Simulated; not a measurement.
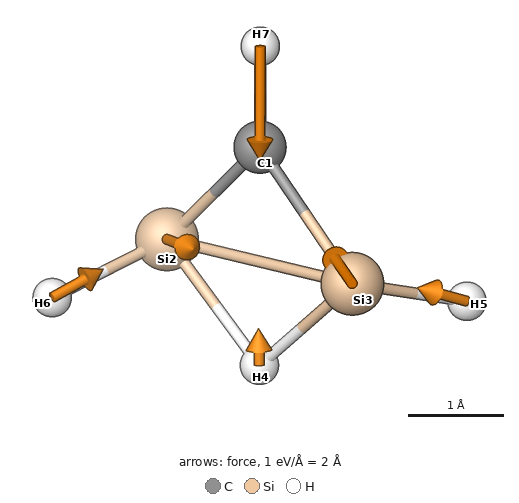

Starting geometry of CH$_{4}$Si$_{2}$ with the computed forces as orange arrows. A ball-and-stick model, seen at a tilt.

Theory: RKS PBE0-D4/def2-TZVP. Settings: force threshold 0.005 eV/Å; at most 200 steps.

Is this structure relaxed? If not, where do the atoms go?

It isn't relaxed: the largest force vector, on H7, is 0.63 eV/Å. The final displacements have little in common with the starting forces (cosine between the two patterns 0.25). The largest moves after the best rigid fit, 1.63 Å, are those of H4 and H6. Largest moves by element: H 1.63 Å, Si 0.92 Å, C 0.25 Å. Among the contacts that change: Si2–H4 1.743 → 3.567 Å, Si3–H6 3.327 → 1.589 Å, Si2–H6 1.528 → 1.872 Å, Si3–H4 1.740 → 1.487 Å. New bonds form: Si3–H6 (3.33 → 1.59 Å). Bond angles that change, for instance: Si2–Si3–H4 40.5° → 123.4°, C1–Si3–H4 83.7° → 121.4°, Si2–Si3–H5 102.0° → 123.4°. The energy falls by 1.980 eV in 39 accepted moves (44 points after the start). The largest force component goes from 0.45 to 0.0017 eV/Å. The line search rejected the trial steps at points 9, 15, 23, 25, 39 of the run, counted from 0.

Timing: the PBE0-D4/def2-TZVP run behind this (7 atoms in its input) needed 72 s on 2 threads of Arm Neoverse V2. The command was `dft run in.yaml --threads 2 --pin off --events-out ev --progress --plain --max-ram 4352MiB`. The host was shared, and the program was a development build.
